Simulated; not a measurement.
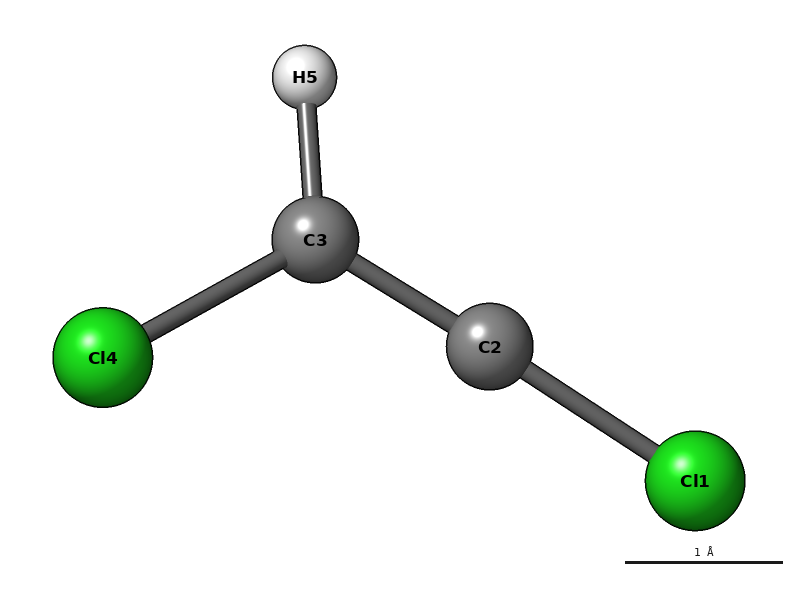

The view is orthographic, and the bar gives the scale. Charge +1, singlet. The computed structure is the end point of a PBE-D4/def2-SVP optimisation. No frequency run is at hand to confirm it as a minimum.

Give an XYZ file in the frame of the picture: x to the right, y up, z towards the viewer, origin at the mean of the atomic positions.

```xyz
5
C2HCl2
Cl   2.01  -1.15  -0.15
C    0.69  -0.30  -0.09
C   -0.42   0.39  -0.03
Cl  -1.78  -0.37   0.69
H   -0.49   1.43  -0.42
```

Run time: the run behind this (5 atoms in its input) took 6.5 s (wall time) on 2 threads of Arm Neoverse V1. The host was shared, and the program was a development build.
